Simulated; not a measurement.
# CaW2: from a guess to a relaxed structure, part 2 of 3

Where does this trial cell of CaW2 go when cell and atoms are let free?

DFT PBE, scalar-relativistic, plane waves, PAW. The steps go on from the part before.

**3. Rough relaxation on the coarse mesh**

input.yaml reads:

```yaml
crystal:
  lattice:
    - [5.18531588, 0.0, 0.0]
    - [-2.59265794, 4.49061528, 0.0]
    - [0.0, 0.0, 3.17859863]
  atoms:
    - { symbol: Ca, position: [0.0, 0.0, 0.0] }
    - { symbol: W, position: [0.33333333, 0.66666667, 0.5] }
    - { symbol: W, position: [0.66666667, 0.33333333, 0.5] }
basis:
  ecutwfc: 420
kpoints:
  mp_grid: { grid: [6, 6, 6] }
hamiltonian:
  xc: pbe
scf:
  occupations: { method: gaussian, width: 0.1 }
  lower_state_search: "off"
output:
  forces: true
  stress: true
  eigenvalues: true
relax:
  adjacent_minimum: "off"
  f_tol: 0.04
  max_steps: 70
  cell: { stress_tol: 0.4 }
```

Run with:

```bash
$ dft run input.yaml --threads 1 --pin off --max-ram 2048MiB --backend cpu --events-out ev --progress --plain --runs-dir out
```

What it wrote:

```text
Warning: RAYON_NUM_THREADS=1 ignored (pool sized by the plan → 1); use --threads N
Engine: dft, aarch64-unknown-linux-gnu
Pseudopotentials: kind: paw
Pseudopotential: Ca, paw, valence charge 10, recommended cutoff 420 eV (normal), Ca.paw
Pseudopotential: W, paw, valence charge 14, recommended cutoff 420 eV (normal), W.paw
Functional definition: PBE
  parameter kappa = 0.804
  parameter beta = 0.06672455060314922
  exchange = pbe_x(kappa = kappa, mu = beta*pi^2/3)
  correlation = pbe_c(beta = beta)
Crystal: 3 atoms, lattice volume = 74.014 Å³
Basis set: ecut = 420 eV, 1421 PW (Γ), exchange–correlation on 72×72×48 points (8 copies of the dense FFT grid, shifted against one another)
Bands: 23, of which v1, the nominal top of the filled ones, is band 19 counted from 1 (18 counted from 0)
Symmetry: 24 space group operations
Space group: P6/mmm (ITA 191), of the structure as read, at distance tolerance 4.2e-5 Å
k-points: 28 of 216
Non-local potential: Ca, projectors of the file, l = 0: 3, l = 1: 2, l = 2: 2
Non-local potential: W, projectors of the file, l = 0: 3, l = 1: 2, l = 2: 2, l = 3: 1
PAW form: soft (Blöchl's): semilocal exchange-correlation on the pseudo side does not see the compensation charge
PAW one-centre angular grid: Ca, 110 points (default); XC on 64 Gauss nodes
PAW one-centre angular grid: W, 590 points (default); XC on 64 Gauss nodes
Initial density: superposition of atomic densities (neutral atoms: chi_scale 0, normalization atom), corrected by the library's trained network
Initial wavefunctions: pseudopotential atomic-orbital guess
Functional: x = pbe(κ = 0.804, μ = 0.2195149727645171), c = pbe(β = 0.06672455060314922)
SCF iter   1: F=—  HF=-22582.208646 eV  |F-HF|=—  |Δ(HF+E_count)|=         —  Δρ=7.16e-3  dr2=5.43e-2  ethr=1.77e-3  ⟨swp⟩=5.6  Hψ=3063  notcnv=0
preconditioner: auto → Kerker (q_TF=auto, 2.441 Å⁻¹)  [metal: Δε(μ)=0.022 eV  Ē_g=2.791 eV  σ=0.100 eV  W_gap=0.12  n_scr=26 (ndim 8)  ℏωp=16.1 eV  f_vac=0.000  D(μ)=4.63/eV (n_scr^D=44)]
SCF iter   2: F=—  HF=-22582.197867 eV  |F-HF|=—  |Δ(HF+E_count)|=   1.08e-2  Δρ=4.23e-3  dr2=2.42e-2  ethr=1.43e-4  ⟨swp⟩=1.0  Hψ=868  notcnv=0
SCF iter   3: F=—  HF=-22582.190250 eV  |F-HF|=—  |Δ(HF+E_count)|=   7.62e-3  Δρ=8.46e-4  dr2=6.33e-4  ethr=6.36e-5  ⟨swp⟩=2.1  Hψ=840  notcnv=0
SCF iter   4: F=—  HF=-22582.190105 eV  |F-HF|=—  |Δ(HF+E_count)|=   1.45e-4  Δρ=2.40e-4  dr2=9.31e-5  ethr=1.66e-6  ⟨swp⟩=2.4  Hψ=1006  notcnv=0
SCF iter   5: F=—  HF=-22582.190091 eV  |F-HF|=—  |Δ(HF+E_count)|=   1.44e-5  Δρ=6.58e-5  dr2=5.17e-6  ethr=2.45e-7  ⟨swp⟩=2.0  Hψ=823  notcnv=0
SCF iter   6: F=—  HF=-22582.190091 eV  |F-HF|=—  |Δ(HF+E_count)|=   6.00e-8  Δρ=1.78e-5  dr2=3.38e-7  ethr=1.36e-8  ⟨swp⟩=2.1  Hψ=893  notcnv=0
SCF iter   7: F=-22582.190091 eV  HF=-22582.190091 eV  |F-HF|=1.08e-9  |Δ(HF+E_count)|=   1.92e-8  Δρ=4.16e-6  dr2=1.04e-8  ethr=2.63e-10  ⟨swp⟩=5.2  Hψ=2583  notcnv=0
SCF 1 converged in 7 iterations: F = -22582.190091 eV  dr2 = 1.04e-8
relax step   1: F+E_penalty+E_count = -22582.19009063 eV  Δ(F+E_penalty+E_count) = +0.000e0 eV  max|allowed force component| = 6.939e-18 eV/Å  Δτ_max = 0.0000 Å  P = -19.280 GPa  Ω = 74.014 Å³  (7 SCF iters, dr2 threshold 1.00e-7 eV, accepted)
Crystal: 3 atoms, lattice volume = 63.865 Å³
Basis set: ecut = 420 eV, 1253 PW (Γ), exchange–correlation on 72×72×48 points (8 copies of the dense FFT grid, shifted against one another)
Initial density: handed on by an earlier stage of this run
Initial wavefunctions: those handed on with the density
iter 1 solved again at ethr=5.58e-4 eV; its pass at ethr=3.10e-3 eV (dr2=2.12e-1 eV) is discarded
SCF iter   1: F=—  HF=-22583.186125 eV  |F-HF|=—  |Δ(HF+E_count)|=         —  Δρ=1.08e-2  dr2=2.15e-1  ethr=5.58e-4  ⟨swp⟩=1.0  Hψ=3669  notcnv=0
preconditioner: auto → none  [metal: Δε(μ)=0.005 eV  Ē_g=3.198 eV  σ=0.100 eV  W_gap=0.03  n_scr=8 (ndim 8)  ℏωp=17.4 eV  f_vac=0.000  D(μ)=5.66/eV (n_scr^D=68)]
SCF iter   2: F=—  HF=-22583.144137 eV  |F-HF|=—  |Δ(HF+E_count)|=   4.20e-2  Δρ=4.87e-3  dr2=2.50e-2  ethr=5.58e-4  ⟨swp⟩=2.4  Hψ=969  notcnv=0
SCF iter   3: F=—  HF=-22583.139105 eV  |F-HF|=—  |Δ(HF+E_count)|=   5.03e-3  Δρ=1.89e-3  dr2=1.08e-3  ethr=6.59e-5  ⟨swp⟩=1.9  Hψ=910  notcnv=0
SCF iter   4: F=—  HF=-22583.139302 eV  |F-HF|=—  |Δ(HF+E_count)|=   1.96e-4  Δρ=2.03e-4  dr2=4.84e-5  ethr=2.84e-6  ⟨swp⟩=2.7  Hψ=993  notcnv=0
SCF iter   5: F=—  HF=-22583.139288 eV  |F-HF|=—  |Δ(HF+E_count)|=   1.37e-5  Δρ=3.06e-5  dr2=4.67e-7  ethr=1.27e-7  ⟨swp⟩=2.0  Hψ=1006  notcnv=0
SCF iter   6: F=-22583.139288 eV  HF=-22583.139288 eV  |F-HF|=2.83e-8  |Δ(HF+E_count)|=   3.86e-8  Δρ=7.09e-6  dr2=4.55e-8  ethr=7.89e-10  ⟨swp⟩=5.2  Hψ=2631  notcnv=0
SCF 2 converged in 6 iterations: F = -22583.139288 eV  dr2 = 4.55e-8
relax step   2: F+E_penalty+E_count = -22583.13928776 eV  Δ(F+E_penalty+E_count) = -9.492e-1 eV  max|allowed force component| = 4.163e-17 eV/Å  Δτ_max = 0.0000 Å  P = -9.200 GPa  Ω = 63.865 Å³  energy of the carried Pulay correction = +1.627e-3 eV  (6 SCF iters, dr2 threshold 3.00e-7 eV, accepted)
Crystal: 3 atoms, lattice volume = 57.978 Å³
Basis set: ecut = 420 eV, 1125 PW (Γ), exchange–correlation on 72×72×48 points (8 copies of the dense FFT grid, shifted against one another)
iter 1 solved again at ethr=2.39e-4 eV; its pass at ethr=3.10e-3 eV (dr2=9.09e-2 eV) is discarded
SCF iter   1: F=—  HF=-22583.376118 eV  |F-HF|=—  |Δ(HF+E_count)|=         —  Δρ=7.90e-3  dr2=9.30e-2  ethr=2.39e-4  ⟨swp⟩=1.0  Hψ=3652  notcnv=0
preconditioner: auto → none  [metal: Δε(μ)=0.019 eV  Ē_g=3.521 eV  σ=0.100 eV  W_gap=0.11  n_scr=8 (ndim 8)  ℏωp=18.2 eV  f_vac=0.000  D(μ)=5.73/eV (n_scr^D=68)]
SCF iter   2: F=—  HF=-22583.357879 eV  |F-HF|=—  |Δ(HF+E_count)|=   1.82e-2  Δρ=3.45e-3  dr2=1.13e-2  ethr=2.39e-4  ⟨swp⟩=2.1  Hψ=952  notcnv=0
SCF iter   3: F=—  HF=-22583.355574 eV  |F-HF|=—  |Δ(HF+E_count)|=   2.30e-3  Δρ=1.21e-3  dr2=2.92e-4  ethr=2.98e-5  ⟨swp⟩=2.0  Hψ=905  notcnv=0
SCF iter   4: F=—  HF=-22583.355729 eV  |F-HF|=—  |Δ(HF+E_count)|=   1.55e-4  Δρ=2.15e-4  dr2=9.24e-6  ethr=7.70e-7  ⟨swp⟩=2.2  Hψ=1130  notcnv=0
iter 5 did not close the SCF: its close was put off for the readings that it lacked (scf_convergence_deferred on its scf_iter line)
SCF iter   5: F=-22583.355739 eV  HF=-22583.355739 eV  |F-HF|=1.10e-7  |Δ(HF+E_count)|=   9.60e-6  Δρ=2.94e-5  dr2=1.96e-7  ethr=2.43e-8  ⟨swp⟩=2.0  Hψ=1113  notcnv=0
SCF iter   6: F=-22583.355739 eV  HF=-22583.355739 eV  |F-HF|=1.23e-9  |Δ(HF+E_count)|=   1.37e-7  Δρ=3.91e-6  dr2=4.17e-9  ethr=5.16e-10  ⟨swp⟩=2.3  Hψ=2281  notcnv=0
the search or the solves at the SCF's close seem to have found levels that the self-consistency loop had missed (the run counts 2). By its estimate they hold under 1e-12 electrons; where the run keeps them, the occupations were computed again with them
SCF 3 converged in 6 iterations: F = -22583.355739 eV  dr2 = 4.17e-9
relax step   3: F+E_penalty+E_count = -22583.35573891 eV  Δ(F+E_penalty+E_count) = -2.165e-1 eV  max|allowed force component| = 1.527e-16 eV/Å  Δτ_max = 0.0000 Å  P = +0.591 GPa  Ω = 57.978 Å³  energy of the carried Pulay correction = +2.702e-3 eV  (6 SCF iters, dr2 threshold 3.00e-7 eV, accepted)
Crystal: 3 atoms, lattice volume = 56.309 Å³
Basis set: ecut = 420 eV, 1107 PW (Γ), exchange–correlation on 72×72×48 points (8 copies of the dense FFT grid, shifted against one another)
iter 1 solved again at ethr=1.77e-4 eV; its pass at ethr=3.10e-3 eV (dr2=6.71e-2 eV) is discarded
SCF iter   1: F=—  HF=-22583.454314 eV  |F-HF|=—  |Δ(HF+E_count)|=         —  Δρ=1.00e-2  dr2=6.75e-2  ethr=1.77e-4  ⟨swp⟩=1.0  Hψ=4087  notcnv=0
preconditioner: auto → none  [metal: Δε(μ)=0.037 eV  Ē_g=9.037 eV  σ=0.100 eV  W_gap=0.20  n_scr=8 (ndim 8)  ℏωp=21.9 eV  f_vac=0.000  D(μ)=4.94/eV (n_scr^D=68)]
SCF iter   2: F=—  HF=-22583.435160 eV  |F-HF|=—  |Δ(HF+E_count)|=   1.92e-2  Δρ=2.98e-3  dr2=5.52e-3  ethr=1.77e-4  ⟨swp⟩=2.0  Hψ=941  notcnv=0
SCF iter   3: F=—  HF=-22583.434335 eV  |F-HF|=—  |Δ(HF+E_count)|=   8.25e-4  Δρ=1.29e-3  dr2=1.11e-3  ethr=1.45e-5  ⟨swp⟩=2.0  Hψ=933  notcnv=0
SCF iter   4: F=—  HF=-22583.434203 eV  |F-HF|=—  |Δ(HF+E_count)|=   1.32e-4  Δρ=4.90e-4  dr2=4.14e-5  ethr=2.93e-6  ⟨swp⟩=2.0  Hψ=839  notcnv=0
SCF iter   5: F=—  HF=-22583.434224 eV  |F-HF|=—  |Δ(HF+E_count)|=   2.10e-5  Δρ=5.29e-5  dr2=5.20e-7  ethr=1.09e-7  ⟨swp⟩=2.4  Hψ=988  notcnv=0
SCF iter   6: F=-22583.434224 eV  HF=-22583.434224 eV  |F-HF|=4.27e-9  |Δ(HF+E_count)|=   5.82e-7  Δρ=6.15e-6  dr2=9.20e-9  ethr=7.89e-10  ⟨swp⟩=5.4  Hψ=2627  notcnv=0
SCF 4 converged in 6 iterations: F = -22583.434224 eV  dr2 = 9.20e-9
relax step   4: F+E_penalty+E_count = -22583.43422430 eV  Δ(F+E_penalty+E_count) = -7.849e-2 eV  max|allowed force component| = 3.701e-17 eV/Å  Δτ_max = 0.0000 Å  P = +3.371 GPa  Ω = 56.309 Å³  energy of the carried Pulay correction = +3.051e-3 eV  (6 SCF iters, dr2 threshold 3.00e-7 eV, accepted)
Crystal: 3 atoms, lattice volume = 57.060 Å³
Basis set: ecut = 420 eV, 1155 PW (Γ), exchange–correlation on 72×72×48 points (8 copies of the dense FFT grid, shifted against one another)
iter 1 solved again at ethr=6.52e-5 eV; its pass at ethr=3.10e-3 eV (dr2=2.48e-2 eV) is discarded
SCF iter   1: F=—  HF=-22583.458466 eV  |F-HF|=—  |Δ(HF+E_count)|=         —  Δρ=5.88e-3  dr2=2.60e-2  ethr=6.52e-5  ⟨swp⟩=1.0  Hψ=3602  notcnv=0
preconditioner: auto → Kerker (q_TF=auto, 2.550 Å⁻¹)  [metal: Δε(μ)=0.025 eV  Ē_g=9.073 eV  σ=0.100 eV  W_gap=0.14  n_scr=14 (ndim 8)  ℏωp=21.8 eV  f_vac=0.000  D(μ)=4.36/eV (n_scr^D=44)]
SCF iter   2: F=—  HF=-22583.453942 eV  |F-HF|=—  |Δ(HF+E_count)|=   4.52e-3  Δρ=3.32e-3  dr2=8.36e-3  ethr=6.52e-5  ⟨swp⟩=1.1  Hψ=646  notcnv=0
SCF iter   3: F=—  HF=-22583.451645 eV  |F-HF|=—  |Δ(HF+E_count)|=   2.30e-3  Δρ=4.37e-4  dr2=7.88e-5  ethr=2.20e-5  ⟨swp⟩=2.1  Hψ=803  notcnv=0
SCF iter   4: F=—  HF=-22583.451640 eV  |F-HF|=—  |Δ(HF+E_count)|=   5.08e-6  Δρ=1.05e-4  dr2=3.82e-6  ethr=2.07e-7  ⟨swp⟩=2.4  Hψ=1073  notcnv=0
iter 5 did not close the SCF: its close was put off for the readings that it lacked (scf_convergence_deferred on its scf_iter line)
SCF iter   5: F=-22583.451640 eV  HF=-22583.451640 eV  |F-HF|=1.83e-8  |Δ(HF+E_count)|=   1.19e-7  Δρ=1.43e-5  dr2=1.20e-7  ethr=1.01e-8  ⟨swp⟩=1.6  Hψ=871  notcnv=0
SCF iter   6: F=-22583.451640 eV  HF=-22583.451640 eV  |F-HF|=1.86e-9  |Δ(HF+E_count)|=   1.02e-9  Δρ=3.54e-6  dr2=8.23e-9  ethr=3.15e-10  ⟨swp⟩=2.2  Hψ=2434  notcnv=0
SCF 5 converged in 6 iterations: F = -22583.451640 eV  dr2 = 8.23e-9
relax step   5: F+E_penalty+E_count = -22583.45163995 eV  Δ(F+E_penalty+E_count) = -1.742e-2 eV  max|allowed force component| = 2.591e-16 eV/Å  Δτ_max = 0.0000 Å  P = +1.034 GPa  Ω = 57.060 Å³  energy of the carried Pulay correction = +2.926e-3 eV  (6 SCF iters, dr2 threshold 3.00e-7 eV, accepted)
Crystal: 3 atoms, lattice volume = 57.554 Å³
iter 1 solved again at ethr=7.57e-6 eV; its pass at ethr=3.10e-3 eV (dr2=2.87e-3 eV) is discarded
SCF iter   1: F=—  HF=-22583.458997 eV  |F-HF|=—  |Δ(HF+E_count)|=         —  Δρ=2.19e-3  dr2=2.73e-3  ethr=7.57e-6  ⟨swp⟩=1.5  Hψ=3552  notcnv=0
preconditioner: auto → Kerker (q_TF=auto, 2.546 Å⁻¹)  [metal: Δε(μ)=0.044 eV  Ē_g=8.555 eV  σ=0.100 eV  W_gap=0.24  n_scr=14 (ndim 8)  ℏωp=21.3 eV  f_vac=0.000  D(μ)=4.75/eV (n_scr^D=56)]
SCF iter   2: F=—  HF=-22583.458404 eV  |F-HF|=—  |Δ(HF+E_count)|=   5.93e-4  Δρ=1.26e-3  dr2=9.77e-4  ethr=7.19e-6  ⟨swp⟩=1.0  Hψ=644  notcnv=0
SCF iter   3: F=—  HF=-22583.458068 eV  |F-HF|=—  |Δ(HF+E_count)|=   3.36e-4  Δρ=1.59e-4  dr2=9.96e-6  ethr=2.57e-6  ⟨swp⟩=2.0  Hψ=815  notcnv=0
SCF iter   4: F=—  HF=-22583.458055 eV  |F-HF|=—  |Δ(HF+E_count)|=   1.25e-5  Δρ=4.09e-5  dr2=5.98e-7  ethr=2.62e-8  ⟨swp⟩=2.7  Hψ=1121  notcnv=0
iter 5 did not close the SCF: its close was put off for the readings that it lacked (scf_convergence_deferred on its scf_iter line)
SCF iter   5: F=-22583.458055 eV  HF=-22583.458055 eV  |F-HF|=2.25e-9  |Δ(HF+E_count)|=   4.69e-8  Δρ=7.08e-6  dr2=2.20e-8  ethr=1.57e-9  ⟨swp⟩=1.2  Hψ=734  notcnv=0
SCF iter   6: F=-22583.458055 eV  HF=-22583.458055 eV  |F-HF|=7.64e-11  |Δ(HF+E_count)|=   3.55e-9  Δρ=1.37e-6  dr2=8.79e-10  ethr=5.78e-11  ⟨swp⟩=1.8  Hψ=1932  notcnv=0
SCF 6 converged in 6 iterations: F = -22583.458055 eV  dr2 = 8.79e-10
relax step   6: F+E_penalty+E_count = -22583.45805545 eV  Δ(F+E_penalty+E_count) = -6.416e-3 eV  max|allowed force component| = 2.128e-16 eV/Å  Δτ_max = 0.0000 Å  P = -0.072 GPa  Ω = 57.554 Å³  energy of the carried Pulay correction = +2.825e-3 eV  (6 SCF iters, dr2 threshold 3.00e-7 eV, accepted)
Basis set: ecut = 420 eV, 1155 PW (Γ), exchange–correlation on 72×72×40 points (8 copies of the dense FFT grid, shifted against one another)
Initial wavefunctions: pseudopotential atomic-orbital guess (no wavefunctions were taken with the density)
iter 1 solved again at ethr=1.06e-6 eV; its pass at ethr=3.10e-3 eV (dr2=4.01e-4 eV) is discarded
SCF iter   1: F=—  HF=-22583.456419 eV  |F-HF|=—  |Δ(HF+E_count)|=         —  Δρ=3.27e-4  dr2=8.00e-6  ethr=1.06e-6  ⟨swp⟩=2.7  Hψ=4615  notcnv=0
preconditioner: auto → Kerker (q_TF=auto, 2.546 Å⁻¹)  [metal: Δε(μ)=0.051 eV  Ē_g=8.556 eV  σ=0.100 eV  W_gap=0.28  n_scr=14 (ndim 8)  ℏωp=21.3 eV  f_vac=0.000  D(μ)=4.67/eV (n_scr^D=56)]
SCF iter   2: F=—  HF=-22583.456397 eV  |F-HF|=—  |Δ(HF+E_count)|=   2.16e-5  Δρ=1.73e-4  dr2=2.19e-6  ethr=2.11e-8  ⟨swp⟩=2.1  Hψ=853  notcnv=0
SCF iter   3: F=—  HF=-22583.456397 eV  |F-HF|=—  |Δ(HF+E_count)|=   1.55e-7  Δρ=6.90e-6  dr2=1.59e-8  ethr=5.76e-9  ⟨swp⟩=2.5  Hψ=1178  notcnv=0
iter 4 did not close the SCF: its close was put off for the readings that it lacked (scf_convergence_deferred on its scf_iter line)
SCF iter   4: F=-22583.456397 eV  HF=-22583.456397 eV  |F-HF|=3.46e-10  |Δ(HF+E_count)|=  8.48e-10  Δρ=1.72e-6  dr2=1.12e-9  ethr=4.19e-11  ⟨swp⟩=2.0  Hψ=808  notcnv=0
iter 5 did not close the SCF: its close was put off for the readings that it lacked (scf_convergence_deferred on its scf_iter line)
SCF iter   5: F=-22583.456397 eV  HF=-22583.456397 eV  |F-HF|=7.28e-12  |Δ(HF+E_count)|=  5.82e-11  Δρ=2.16e-7  dr2=2.19e-11  ethr=2.96e-12  ⟨swp⟩=2.0  Hψ=814  notcnv=0
SCF iter   6: F=-22583.456397 eV  HF=-22583.456397 eV  |F-HF|=7.28e-12  |Δ(HF+E_count)|=  3.64e-12  Δρ=5.22e-8  dr2=1.93e-12  ethr=1.00e-12  ⟨swp⟩=2.1  Hψ=1584  notcnv=0
SCF 7 converged in 6 iterations: F = -22583.456397 eV  dr2 = 1.93e-12
relax step   7: F+E_penalty+E_count = -22583.45639740 eV  Δ(F+E_penalty+E_count) = +1.658e-3 eV  max|allowed force component| = 2.251e-16 eV/Å  Δτ_max = 0.0000 Å  P = -0.089 GPa  Ω = 57.554 Å³  stress off target by 1.40e-1 GPa  SCF on the basis re-selected at this cell (its energy is not comparable with the rows above)  (6 SCF iters)
basis re-selected at this cell: Δ(F+E_penalty+E_count) = +1.658e-3 eV, ΔP = -0.017 GPa vs the last step (what re-selecting the basis moved, of the pressure what is left beyond the Pulay correction that the steps carried, after the strain that the cell walked since its last selection, with what the two solves' SCF thresholds leave and, on support functions, any second-order correction that the steps lacked; it is no measure of the basis error at this ecutwfc). The dense FFT grid was sized anew with the basis: this SCF ran on 36×36×20 points, the steps before it on 36×36×24, so part of this shift can come from that change (see relax.cell in the input reference). This SCF's stress stands 1.40e-1 GPa from its target on what of the cell is left free (relax.cell.stress_tol is 4.00e-1 GPa) and its largest allowed force component is 2.25e-16 eV/Å (relax.f_tol is 4.00e-2 eV/Å): within both
SCF converged after 6 iterations
Free energy (F): -22583.456397 eV
Harris-Foulkes:  -22583.456397 eV  (|F-HF|=7.28e-12)
Internal energy: -22583.433051 eV  (E = F + TS)
E sigma→0 (E₀):  -22583.444724 eV
Entropy (-TS):   -0.023346 eV (-7.782 meV/atom)
Fermi energy:    16.020547 eV
--- Per-component energies (eV) ---
  E_band       = -382.015456
  E_kinetic    = 1175.872221
  E_local      = -2165.581078  (includes V_loc(G=0)·N_el)
  E_nonlocal   = 69.636000
  E_hartree    = 749.311171
  E_xc         = -668.611782
  E_vxc        = -645.683870  (∫ρ·V_xc dr)
  E_paw        = -17983.897086  (= ΣΔE_a)
  E_vpaw       = -314.880936  (= ΣTr[D̂ρ^β])
  E_aug_tail   = -0.000122  (compensation charges beyond the density's cutoff)
  E_ewald      = -3760.162375
  E_smearing   = -0.023346  (= −TS)
  E_closure    = -0.000000  (closes the sum)
  Σ components = -22583.456397   (vs F -22583.456397, Δ=0.00e0)
--- Forces (eV/Å), atoms counted from 1 ---
  atom   1  Ca     0.00000000    -0.00000000     0.00000000
  atom   2  W     -0.00000000     0.00000000    -0.00000000
  atom   3  W     -0.00000000    -0.00000000     0.00000000
  max |Σ_I F_I| component: 3.70e-17 eV/Å
--- Stress (GPa, compression-positive) ---
       -0.140273      -0.000000       0.000000
       -0.000000      -0.140273       0.000000
        0.000000       0.000000       0.013662
  P = ⅓ Tr σ = -0.0890 GPa (-0.890 kbar)
--- Band table (eV; the first three rows and the last of 28) ---
  k-point 0: bands = ["-57.8197", "-57.7702", "-23.9901", "-22.2236", "-22.2236", "-21.8395", "-21.8395", "-21.5721", "-21.5030", "-5.0196", "-5.0196", "-4.2808", "8.6790", "12.5908", "12.7041", "14.4828", "14.4828", "14.4882", "14.4882", "17.7493", "17.7493", "17.9461", "18.1546"]
  k-point 1: bands = ["-57.8015", "-57.7524", "-23.9108", "-22.1931", "-22.1931", "-21.8390", "-21.8136", "-21.8136", "-21.7605", "-4.9478", "-4.9478", "-4.7940", "9.5353", "13.5067", "14.1623", "14.1623", "14.2505", "14.4748", "14.4748", "16.3363", "16.3363", "18.0729", "18.0729"]
  k-point 2: bands = ["-57.7650", "-57.7166", "-23.7487", "-22.3452", "-22.2520", "-22.1316", "-22.1316", "-21.7613", "-21.7613", "-5.7355", "-4.8003", "-4.8003", "11.4077", "12.9993", "12.9993", "14.4277", "14.4277", "15.3021", "16.0869", "16.0869", "16.1492", "16.1492", "18.3140"]
  k-point 27: bands = ["-57.7227", "-57.7227", "-23.6570", "-22.5420", "-22.5420", "-22.1444", "-21.9194", "-21.9194", "-21.6900", "-6.1604", "-4.7271", "-4.7271", "11.9064", "13.4780", "13.4780", "14.0180", "14.0180", "14.3320", "16.0749", "16.0749", "16.1461", "18.8129", "18.8129"]
--- Relaxed structure (6 steps of the walk, 6 accepted, 1 SCFs on fresh bases) ---
  F+E_penalty+E_count = -22583.45639740 eV   max|allowed force component| = 2.251e-16 eV/Å   (the final SCF, on the basis selected at the relaxed cell)
  cell:  # Å, volume = 57.5544 Å³
    - [4.9666863725311625, 3.627270641527708e-33, -2.8542457507103276e-33]
    - [-2.4833431862655813, 4.301276571241969, 1.4271228753551638e-33]
    - [-9.720292458296777e-34, 0.0, 2.6941059683401978]
  atoms:
    - { symbol: Ca, position: [2.381426376298797e-34, 3.573990467850112e-35, -1.3464563535851403e-35] }
    - { symbol: W, position: [0.3333333333333333, 0.6666666666666666, 0.49999999999999994] }
    - { symbol: W, position: [0.6666666666666666, 0.3333333333333333, 0.49999999999999994] }
```

Run time: 17 s. Hardware: 1 thread of Arm Neoverse V2, shared host; peak memory 0.35 GiB.

Relaxation path:

```
step  E - E(step 1) (eV/cell)  largest force component (eV/Å)  pressure (GPa)  volume (Å³)
   1                   0.0000                          0.0000          -19.28        74.01
   2                  -0.9492                          0.0000           -9.20        63.86
   3                  -1.1656                          0.0000            0.59        57.98
   4                  -1.2441                          0.0000            3.37        56.31
   5                  -1.2615                          0.0000            1.03        57.06
   6                  -1.2680                          0.0000           -0.07        57.55
   7                  -1.2663                          0.0000           -0.09        57.55
```

Step 1 is the start. Step 7 repeats the geometry before it on a plane-wave basis chosen anew for that cell, so its energy need not be comparable with the rows above.

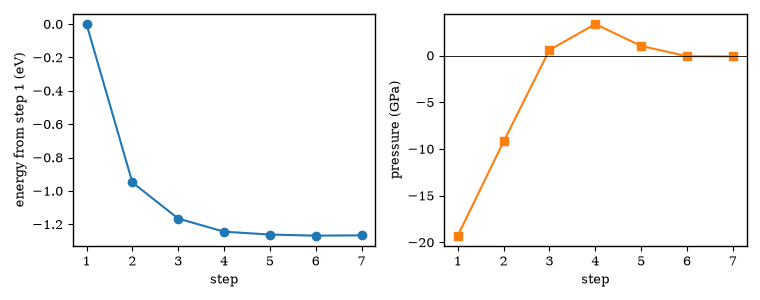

Energy and pressure along the relaxation.

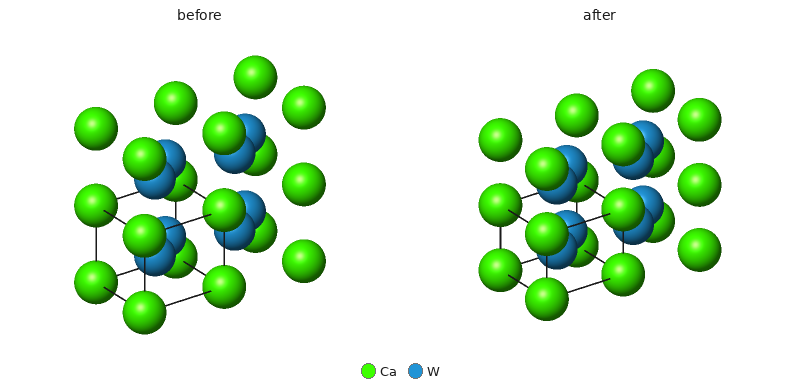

The structure before (left) and after (right) the relaxation, drawn at the same scale.

|  | before | after | change |
| --- | --- | --- | --- |
| a (Å) | 5.185 | 4.967 | -4.2 % |
| b (Å) | 5.185 | 4.967 | -4.2 % |
| c (Å) | 3.179 | 2.694 | -15.2 % |
| volume (Å³/atom) | 24.67 | 19.18 | -22.2 % |
| shortest distance (Å) | 2.994 | 2.694 | -10.0 % |
| space group (0.01 Å) | P6/mmm | P6/mmm | same |

The run keeps the 24 symmetry operations of the start, so it could not have lowered the symmetry.

(Part 2 of 3 ends here.)
